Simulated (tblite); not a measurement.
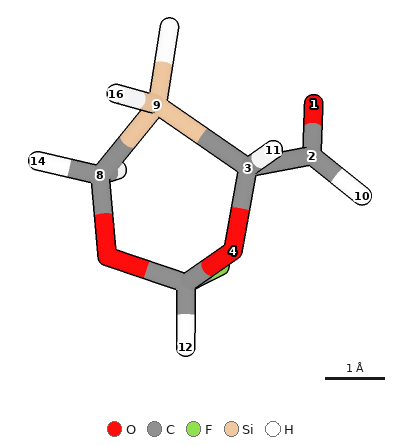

Figure 1. The starting structure (stick view, seen at a tilt; atoms are numbered from 1 in the order of the input).

# Geometry relaxation, with input and output: C₄H₇FO₃Si (part 1 of 2)

- system: C₄H₇FO₃Si
- method: GFN2-xTB geometry optimisation, gas phase (tblite 0.8.0)

It belongs to a series of runs on one base structure; here: C replaced by Si.

Input
```
{"job": {"kind": "relax", "xc": "GFN2-xTB", "basis": "xTB"}, "charge": 0, "multiplicity": 1}
O      2.230700     0.796500    -1.184300
C      1.920300    -0.255500    -0.649800
C      0.992400    -0.410700     0.550800
O      0.155400    -1.567300     0.331600
C     -0.935000    -1.368200    -0.556800
F     -0.446200    -0.891600    -1.735500
O     -1.934400    -0.468500    -0.087000
C     -1.479300     0.898300    -0.012100
Si     0.056200     1.168100     1.042300
H      2.393100    -1.202600    -0.968400
H      1.632500    -0.660600     1.390300
H     -1.407600    -2.337800    -0.754400
H     -1.312900     1.251800    -1.027100
H     -2.307400     1.484800     0.387400
H      0.745900     2.462800     0.764000
H     -0.311200     1.109500     2.497600
```

The first line tells a small driver script what to run in tblite; the rest is the geometry in Å.

Hardware: 1 CPU thread, shared host.

Launched with:
```bash
OMP_NUM_THREADS=1 python <driver script> task.json out
```

Log
```
step      E/eV     max force
  0    -837.05190    2.110
  1    -837.18362    2.398
  2    -837.24333    0.722
  3    -837.26968    0.451
  4    -837.31111    0.681
  5    -837.33356    0.494
  6    -837.34715    0.239
  7    -837.35516    0.215
  8    -837.36445    0.371
  9    -837.37133    0.303
 10    -837.37549    0.151
 11    -837.37829    0.136
 12    -837.38152    0.187
 13    -837.38537    0.229
 14    -837.38943    0.230
 15    -837.39347    0.235
 16    -837.39766    0.224
 17    -837.40185    0.202
 18    -837.40538    0.159
 19    -837.40774    0.134
 20    -837.40950    0.139
 21    -837.41148    0.123
 22    -837.41374    0.116
 23    -837.41601    0.106
 24    -837.41822    0.172
 25    -837.42071    0.212
 26    -837.42367    0.208
 27    -837.42677    0.156
 28    -837.42924    0.199
 29    -837.43046    0.387
 30    -837.43291    0.165
 31    -837.43485    0.148
 32    -837.43677    0.163
 33    -837.43800    0.155
 34    -837.43933    0.139
 35    -837.44092    0.131
 36    -837.44294    0.158
 37    -837.44275    0.344
 38    -837.44595    0.163
 39    -837.44734    0.184
 40    -837.45043    0.089
 41    -837.45153    0.102
 42    -837.45336    0.084
 43    -837.45416    0.101
 44    -837.45496    0.065
 45    -837.45551    0.105
 46    -837.45606    0.064
 47    -837.45654    0.059
 48    -837.45700    0.052
 49    -837.45738    0.040
 50    -837.45769    0.060
 51    -837.45793    0.041
 52    -837.45813    0.038
 53    -837.45829    0.030
 54    -837.45842    0.029
 55    -837.45851    0.028
 56    -837.45858    0.014
 57    -837.45862    0.012
 58    -837.45865    0.020
 59    -837.45868    0.015
 60    -837.45870    0.013
 61    -837.45872    0.012
 62    -837.45875    0.011
 63    -837.45877    0.014
 64    -837.45880    0.013
 65    -837.45882    0.010
 66    -837.45884    0.010
 67    -837.45887    0.013
 68    -837.45890    0.016
 69    -837.45892    0.011
 70    -837.45893    0.007
```

Trajectory as extended XYZ (Å, eV, eV/Å), 30 of the 71 frames kept, from step=0 to step=70
```
16
Properties=species:S:1:pos:R:3:forces:R:3 step=0 energy=-837.05190
O     2.2307    0.7965   -1.1843   -0.7100  -1.4110   1.0100
C     1.9203   -0.2555   -0.6498    0.7190   1.3720  -0.3930
C     0.9924   -0.4107    0.5508    0.3470  -0.1530  -0.8050
O     0.1554   -1.5673    0.3316   -1.1650   0.3580  -0.6410
C    -0.9350   -1.3682   -0.5568    0.0520   1.3670   1.6060
F    -0.4462   -0.8916   -1.7355    0.0650  -0.0520  -0.2190
O    -1.9344   -0.4685   -0.0870    1.5080  -1.0200  -0.3750
C    -1.4793    0.8983   -0.0121   -0.6090   0.1330  -0.2540
Si    0.0562    1.1681    1.0423    0.0570   0.6910   0.6990
H     2.3931   -1.2026   -0.9684   -0.2970  -0.0360  -0.0940
H     1.6325   -0.6606    1.3903    0.2290  -0.4460   0.1440
H    -1.4076   -2.3378   -0.7544    0.0650   0.1230   0.2550
H    -1.3129    1.2518   -1.0271    0.0230   0.1130  -0.3110
H    -2.3074    1.4848    0.3874   -0.2300  -0.2700  -0.0660
H     0.7459    2.4628    0.7640   -0.2460  -0.6730  -0.0130
H    -0.3112    1.1095    2.4976    0.1930  -0.0940  -0.5420
16
Properties=species:S:1:pos:R:3:forces:R:3 step=2 energy=-837.24333
O     2.2192    0.7907   -1.1712   -0.2400  -0.3610   0.4540
C     1.9323   -0.2530   -0.6443    0.2250   0.4430  -0.2310
C     1.0022   -0.4133    0.5310   -0.0020   0.0760   0.2930
O     0.1253   -1.5542    0.3151    0.3430   0.2840   0.2890
C    -0.9342   -1.3348   -0.5144    0.1000  -0.3890  -0.3650
F    -0.4437   -0.8928   -1.7427    0.0920   0.0020  -0.1490
O    -1.8928   -0.4930   -0.0954   -0.2050   0.5680   0.3040
C    -1.4936    0.9019   -0.0197    0.2230   0.0520  -0.0740
Si    0.0563    1.1849    1.0604   -0.1340  -0.2000  -0.2200
H     2.3832   -1.2030   -0.9713   -0.1200  -0.1410  -0.1490
H     1.6381   -0.6755    1.3918   -0.0710  -0.3530  -0.2330
H    -1.4035   -2.3288   -0.7442    0.2310   0.5500   0.4060
H    -1.3127    1.2552   -1.0368   -0.0500   0.0340  -0.1400
H    -2.3175    1.4757    0.3854   -0.4430  -0.2610  -0.0550
H     0.7389    2.4427    0.7632   -0.0140  -0.1950  -0.0760
H    -0.3053    1.1063    2.4818    0.0670  -0.1080  -0.0560
16
Properties=species:S:1:pos:R:3:forces:R:3 step=5 energy=-837.33356
O     2.2048    0.7968   -1.1425    0.1720   0.2700  -0.0790
C     1.9421   -0.2520   -0.6382   -0.2290  -0.1660   0.1430
C     1.0103   -0.4052    0.5429    0.1310  -0.0590   0.0040
O     0.1361   -1.5267    0.3298   -0.0270  -0.1290  -0.0440
C    -0.9168   -1.3195   -0.5164    0.1110   0.4620   0.1340
F    -0.4357   -0.8957   -1.7555    0.0010  -0.0030   0.1250
O    -1.8809   -0.4661   -0.0781    0.1280  -0.1200  -0.1530
C    -1.4912    0.9176   -0.0307   -0.2540   0.1940  -0.0500
Si    0.0463    1.1738    1.0499    0.0540  -0.0170  -0.0100
H     2.3647   -1.2145   -0.9886   -0.1020   0.0810  -0.0850
H     1.6386   -0.7214    1.3756    0.1370  -0.1670   0.1540
H    -1.3862   -2.2870   -0.7004   -0.1040  -0.2290   0.1110
H    -1.3186    1.2614   -1.0556   -0.0810   0.0680  -0.0270
H    -2.3605    1.4410    0.3739   -0.0190  -0.1000  -0.1590
H     0.7356    2.4142    0.7532    0.0940   0.0370  -0.1160
H    -0.2962    1.0922    2.4692   -0.0110  -0.1220   0.0520
16
Properties=species:S:1:pos:R:3:forces:R:3 step=7 energy=-837.35516
O     2.2053    0.8051   -1.1292    0.1090  -0.0150   0.0200
C     1.9383   -0.2515   -0.6336   -0.0390   0.0930  -0.0630
C     1.0209   -0.4066    0.5503    0.0500  -0.1130   0.1030
O     0.1402   -1.5203    0.3340    0.0290  -0.1120  -0.0340
C    -0.9061   -1.2987   -0.5109   -0.0710  -0.1970   0.0500
F    -0.4310   -0.8959   -1.7553    0.0460   0.0560   0.0990
O    -1.8703   -0.4573   -0.0782   -0.0390   0.0160  -0.1180
C    -1.5008    0.9324   -0.0388    0.0020  -0.0080  -0.0280
Si    0.0442    1.1691    1.0453    0.0330   0.0510   0.0220
H     2.3501   -1.2143   -1.0010   -0.1130   0.1400  -0.0730
H     1.6464   -0.7502    1.3767    0.1220  -0.0250   0.1370
H    -1.3822   -2.2764   -0.6741   -0.0190  -0.0520   0.0480
H    -1.3261    1.2685   -1.0658   -0.0950   0.1000  -0.0130
H    -2.3832    1.4225    0.3610   -0.0870   0.1110  -0.0770
H     0.7394    2.4034    0.7421    0.1020   0.0670  -0.1050
H    -0.2927    1.0789    2.4659   -0.0300  -0.1120   0.0340
16
Properties=species:S:1:pos:R:3:forces:R:3 step=10 energy=-837.37549
O     2.2198    0.8145   -1.1163   -0.0320   0.0000   0.1190
C     1.9301   -0.2422   -0.6329    0.0980   0.0500   0.0420
C     1.0338   -0.4187    0.5684   -0.0490   0.0490   0.0040
O     0.1482   -1.5305    0.3361    0.0090   0.0250   0.0830
C    -0.9028   -1.3003   -0.5010   -0.0010  -0.1110   0.0020
F    -0.4213   -0.8912   -1.7416    0.0510  -0.0490   0.0140
O    -1.8688   -0.4502   -0.0916   -0.0390  -0.0060   0.0510
C    -1.5091    0.9444   -0.0475    0.0610  -0.0550   0.0100
Si    0.0471    1.1706    1.0435   -0.0140   0.0080   0.0000
H     2.3232   -1.1983   -1.0232   -0.0900  -0.0130  -0.1200
H     1.6670   -0.7748    1.3928   -0.0270   0.0810  -0.0690
H    -1.3836   -2.2792   -0.6492    0.0040   0.0010  -0.0440
H    -1.3442    1.2879   -1.0748   -0.0220   0.0580   0.0160
H    -2.4084    1.4215    0.3395    0.0570   0.0830  -0.0110
H     0.7554    2.4017    0.7196    0.0090  -0.0760  -0.0320
H    -0.2941    1.0536    2.4667   -0.0150  -0.0430  -0.0640
16
Properties=species:S:1:pos:R:3:forces:R:3 step=12 energy=-837.38152
O     2.2239    0.8196   -1.1054    0.0330   0.1290   0.0880
C     1.9332   -0.2379   -0.6288   -0.0730  -0.0980   0.0580
C     1.0338   -0.4193    0.5732    0.0020   0.0410  -0.0810
O     0.1501   -1.5338    0.3421   -0.0550   0.0360   0.0600
C    -0.9028   -1.3090   -0.4969    0.0510   0.1780   0.0290
F    -0.4147   -0.8938   -1.7349    0.0180  -0.0950   0.0290
O    -1.8713   -0.4509   -0.0934    0.0740  -0.0590   0.0270
C    -1.5077    0.9432   -0.0488   -0.0570   0.0310  -0.0120
Si    0.0476    1.1722    1.0435   -0.0210  -0.0490  -0.0490
H     2.3085   -1.1931   -1.0387   -0.0650  -0.0150  -0.0800
H     1.6716   -0.7730    1.3939   -0.0380   0.0700  -0.0360
H    -1.3850   -2.2833   -0.6478   -0.0070  -0.0560  -0.0390
H    -1.3512    1.2981   -1.0751    0.0290  -0.0230   0.0310
H    -2.4086    1.4299    0.3327    0.1290  -0.0110   0.0150
H     0.7615    2.3970    0.7104    0.0020  -0.0630  -0.0140
H    -0.2965    1.0430    2.4628   -0.0220  -0.0170  -0.0250
16
Properties=species:S:1:pos:R:3:forces:R:3 step=14 energy=-837.38943
O     2.2302    0.8324   -1.0776    0.1090   0.0620   0.0830
C     1.9344   -0.2343   -0.6222   -0.2000  -0.0600  -0.0970
C     1.0338   -0.4174    0.5753    0.0170  -0.0470  -0.0810
O     0.1495   -1.5329    0.3568   -0.0690  -0.0010   0.0170
C    -0.8993   -1.3132   -0.4894    0.0180   0.1570   0.0270
F    -0.4026   -0.9047   -1.7249    0.0040  -0.0630   0.0060
O    -1.8695   -0.4523   -0.0922    0.0690   0.0000  -0.0330
C    -1.5074    0.9432   -0.0525   -0.0510   0.0560  -0.0230
Si    0.0458    1.1705    1.0391    0.0030  -0.0530  -0.0500
H     2.2802   -1.1869   -1.0686   -0.0410   0.0560  -0.0090
H     1.6751   -0.7671    1.3916   -0.0090   0.0570   0.0550
H    -1.3847   -2.2876   -0.6455    0.0340  -0.0020   0.0120
H    -1.3591    1.3109   -1.0751    0.0790  -0.1130  -0.0190
H    -2.4031    1.4398    0.3246    0.0630  -0.0590   0.0900
H     0.7701    2.3830    0.6955    0.0070  -0.0010   0.0030
H    -0.3012    1.0254    2.4539   -0.0330   0.0100   0.0180
16
Properties=species:S:1:pos:R:3:forces:R:3 step=17 energy=-837.40185
O     2.2535    0.8527   -1.0226    0.0520  -0.1740   0.0470
C     1.9145   -0.2295   -0.6281    0.0390   0.1720  -0.0950
C     1.0328   -0.4215    0.5715   -0.0660  -0.0440   0.0700
O     0.1417   -1.5321    0.3826    0.0160  -0.0450  -0.0030
C    -0.8937   -1.3104   -0.4770   -0.0540  -0.1920  -0.0330
F    -0.3824   -0.9273   -1.7116    0.0220   0.0570  -0.0470
O    -1.8632   -0.4496   -0.0944   -0.0960   0.0850  -0.0560
C    -1.5076    0.9478   -0.0605    0.1070  -0.0320   0.0050
Si    0.0445    1.1627    1.0282    0.0480   0.0440   0.0650
H     2.2312   -1.1696   -1.1166   -0.0520   0.0570  -0.0550
H     1.6788   -0.7497    1.3935    0.0110   0.0320  -0.0010
H    -1.3779   -2.2893   -0.6382    0.0230   0.0810   0.0770
H    -1.3595    1.3141   -1.0807    0.0610  -0.0940  -0.0920
H    -2.3910    1.4477    0.3271   -0.0830  -0.0300   0.0970
H     0.7834    2.3617    0.6743   -0.0050   0.0430   0.0360
H    -0.3127    1.0012    2.4410   -0.0230   0.0400  -0.0160
16
Properties=species:S:1:pos:R:3:forces:R:3 step=19 energy=-837.40774
O     2.2716    0.8571   -0.9990    0.0310  -0.0300  -0.0070
C     1.9024   -0.2239   -0.6345    0.1040  -0.0020   0.0850
C     1.0284   -0.4263    0.5717   -0.0220   0.0450   0.0300
O     0.1372   -1.5366    0.3925    0.0190   0.0100  -0.0230
C    -0.8942   -1.3143   -0.4727   -0.0100  -0.0410  -0.0260
F    -0.3732   -0.9346   -1.7073   -0.0080   0.0380  -0.0050
O    -1.8648   -0.4463   -0.1013   -0.0220  -0.0150  -0.0270
C    -1.5035    0.9491   -0.0635    0.0380  -0.0280   0.0010
Si    0.0478    1.1614    1.0273    0.0070   0.0470   0.0450
H     2.2065   -1.1569   -1.1407   -0.0790   0.0110  -0.0860
H     1.6811   -0.7375    1.3960   -0.0010  -0.0150  -0.0590
H    -1.3754   -2.2895   -0.6320   -0.0620  -0.0230   0.0440
H    -1.3539    1.3067   -1.0880    0.0230  -0.0370  -0.0160
H    -2.3864    1.4485    0.3358    0.0040  -0.0540  -0.0100
H     0.7892    2.3574    0.6683   -0.0080   0.0410   0.0510
H    -0.3203    0.9946    2.4360   -0.0150   0.0540   0.0030
16
Properties=species:S:1:pos:R:3:forces:R:3 step=22 energy=-837.41374
O     2.2984    0.8598   -0.9701    0.0820   0.0570   0.0180
C     1.9021   -0.2189   -0.6301   -0.0430  -0.0730  -0.0060
C     1.0239   -0.4255    0.5745    0.0810   0.0240  -0.0690
O     0.1346   -1.5382    0.4003   -0.0030   0.0590  -0.0320
C    -0.8952   -1.3215   -0.4699    0.0220   0.1050   0.0110
F    -0.3644   -0.9392   -1.7016   -0.0640  -0.0510   0.0040
O    -1.8667   -0.4464   -0.1118    0.0640  -0.0700   0.0450
C    -1.4958    0.9464   -0.0679   -0.0530  -0.0290  -0.0140
Si    0.0508    1.1662    1.0305   -0.0360  -0.0160  -0.0450
H     2.1636   -1.1400   -1.1817   -0.0610  -0.0010   0.0050
H     1.6849   -0.7287    1.3919    0.0020  -0.0580   0.0220
H    -1.3820   -2.2942   -0.6182   -0.0310  -0.0430  -0.0220
H    -1.3461    1.2959   -1.0969    0.0050   0.0190   0.0620
H    -2.3799    1.4415    0.3397    0.0580  -0.0340  -0.0940
H     0.7957    2.3581    0.6679   -0.0090   0.0480   0.0570
H    -0.3315    0.9937    2.4319   -0.0130   0.0620   0.0580
16
Properties=species:S:1:pos:R:3:forces:R:3 step=24 energy=-837.41822
O     2.3228    0.8600   -0.9497    0.0810  -0.0430   0.0490
C     1.9037   -0.2178   -0.6279   -0.0460   0.0970  -0.1340
C     1.0258   -0.4217    0.5725    0.0450  -0.0230  -0.0090
O     0.1340   -1.5331    0.4015    0.0270   0.0060  -0.0020
C    -0.8953   -1.3228   -0.4696   -0.0020  -0.0480   0.0190
F    -0.3650   -0.9441   -1.7005   -0.0700  -0.0710  -0.0520
O    -1.8651   -0.4502   -0.1149   -0.0140  -0.0060   0.0820
C    -1.4915    0.9403   -0.0717    0.0030  -0.0350   0.0060
Si    0.0504    1.1698    1.0315    0.0000  -0.0300  -0.0120
H     2.1293   -1.1294   -1.2093   -0.0280  -0.0140   0.0350
H     1.6866   -0.7289    1.3882    0.0000  -0.0410   0.0500
H    -1.3893   -2.2978   -0.6082    0.0680   0.0360  -0.0420
H    -1.3380    1.2868   -1.0996   -0.0040   0.0490   0.0260
H    -2.3735    1.4307    0.3363   -0.0360   0.0530  -0.0780
H     0.7974    2.3646    0.6763   -0.0300   0.0180   0.0490
H    -0.3399    1.0026    2.4338    0.0070   0.0520   0.0120
16
Properties=species:S:1:pos:R:3:forces:R:3 step=27 energy=-837.42677
O     2.3769    0.8572   -0.9199    0.0310  -0.0930   0.0040
C     1.9017   -0.2089   -0.6377    0.0660   0.0920   0.0130
C     1.0348   -0.4169    0.5682   -0.0810  -0.0160   0.0610
O     0.1386   -1.5263    0.3984    0.0510  -0.0850  -0.0080
C    -0.8961   -1.3289   -0.4675   -0.0150  -0.1070   0.0000
F    -0.3822   -0.9615   -1.7082   -0.0520  -0.0310  -0.0520
O    -1.8642   -0.4601   -0.1077   -0.0310   0.0700   0.0270
C    -1.4853    0.9264   -0.0748    0.0280   0.0740   0.0400
Si    0.0507    1.1723    1.0345    0.0270  -0.0040   0.0710
H     2.0729   -1.1152   -1.2449   -0.0040   0.0300  -0.0210
H     1.6887   -0.7366    1.3878   -0.0050   0.0380  -0.0450
H    -1.3927   -2.3031   -0.6005    0.1030  -0.0100   0.0000
H    -1.3243    1.2777   -1.0988    0.0080  -0.0160  -0.0450
H    -2.3685    1.4212    0.3169   -0.1100   0.1110   0.0030
H     0.7923    2.3813    0.7024   -0.0570  -0.0580   0.0120
H    -0.3510    1.0305    2.4403    0.0390   0.0050  -0.0600
16
Properties=species:S:1:pos:R:3:forces:R:3 step=29 energy=-837.43046
O     2.4129    0.8491   -0.9075    0.1270   0.2410  -0.0520
C     1.9032   -0.1999   -0.6436   -0.0860  -0.2950   0.2350
C     1.0356   -0.4160    0.5679   -0.0420   0.0240  -0.0360
O     0.1452   -1.5304    0.3930    0.0110  -0.0200  -0.0670
C    -0.8978   -1.3375   -0.4653    0.0180   0.0970  -0.0120
F    -0.4006   -0.9757   -1.7174   -0.0260  -0.0010   0.0210
O    -1.8649   -0.4637   -0.0999    0.0820   0.0260  -0.0070
C    -1.4821    0.9240   -0.0724   -0.0640   0.1080  -0.0030
Si    0.0529    1.1726    1.0416   -0.0560  -0.0200  -0.0200
H     2.0431   -1.1036   -1.2613   -0.0020   0.0110  -0.0650
H     1.6895   -0.7382    1.3867    0.0070   0.0500  -0.0650
H    -1.3861   -2.3101   -0.6001   -0.0030  -0.1130   0.0510
H    -1.3156    1.2721   -1.0991    0.0190  -0.0630   0.0030
H    -2.3727    1.4270    0.3032    0.0080   0.0320   0.0050
H     0.7836    2.3891    0.7211   -0.0120  -0.0420  -0.0280
H    -0.3537    1.0501    2.4417    0.0200  -0.0360   0.0380
16
Properties=species:S:1:pos:R:3:forces:R:3 step=31 energy=-837.43485
O     2.4354    0.8509   -0.8815   -0.0320  -0.1390   0.0380
C     1.9010   -0.1974   -0.6395    0.0550   0.0000   0.0140
C     1.0331   -0.4168    0.5683    0.0180   0.0010  -0.0560
O     0.1460   -1.5329    0.3977    0.0100   0.0140  -0.0640
C    -0.8966   -1.3400   -0.4611    0.0010   0.0530  -0.0100
F    -0.3981   -0.9853   -1.7140   -0.0410  -0.0050  -0.0020
O    -1.8616   -0.4610   -0.1019    0.0430  -0.0110   0.0300
C    -1.4811    0.9287   -0.0756   -0.0440   0.0220  -0.0170
Si    0.0518    1.1718    1.0413   -0.0610  -0.0120  -0.0300
H     2.0103   -1.0869   -1.2908    0.0160   0.1190   0.0430
H     1.6932   -0.7319    1.3835   -0.0010   0.0330  -0.0160
H    -1.3838   -2.3164   -0.5896   -0.0100  -0.0360   0.0460
H    -1.3123    1.2679   -1.1045    0.0120  -0.0190   0.0090
H    -2.3726    1.4303    0.3003    0.0170   0.0270  -0.0210
H     0.7867    2.3832    0.7174    0.0020  -0.0160  -0.0240
H    -0.3590    1.0450    2.4386    0.0150  -0.0330   0.0610
16
Properties=species:S:1:pos:R:3:forces:R:3 step=34 energy=-837.43933
O     2.4837    0.8374   -0.8494    0.0110  -0.0630   0.0550
C     1.9060   -0.1936   -0.6349    0.0240   0.1120  -0.0790
C     1.0338   -0.4151    0.5634    0.0050   0.0110   0.0090
O     0.1557   -1.5353    0.3858    0.0160   0.0140  -0.0120
C    -0.8971   -1.3442   -0.4588   -0.0190  -0.0430  -0.0070
F    -0.4192   -1.0027   -1.7221   -0.0320   0.0240  -0.0220
O    -1.8553   -0.4619   -0.0911   -0.0600  -0.0140   0.0260
C    -1.4829    0.9322   -0.0788    0.0230  -0.0700  -0.0170
Si    0.0440    1.1705    1.0447   -0.0020   0.0060   0.0220
H     1.9647   -1.0554   -1.3225    0.0480   0.0050   0.0120
H     1.6965   -0.7272    1.3770   -0.0200   0.0320   0.0340
H    -1.3785   -2.3288   -0.5714   -0.0430   0.0720   0.0460
H    -1.3010    1.2572   -1.1089    0.0000  -0.0020  -0.0220
H    -2.3774    1.4394    0.2818    0.0190  -0.0080  -0.0170
H     0.7808    2.3830    0.7276    0.0140  -0.0190  -0.0400
H    -0.3615    1.0534    2.4464    0.0160  -0.0570   0.0120
```

Run time: the GFN2-xTB geometry optimisation behind this (16 atoms in its input) needed 0.43 s of wall time on one thread of Arm Neoverse V2, with a peak memory of 0.18 GiB. The machine was shared with other jobs.
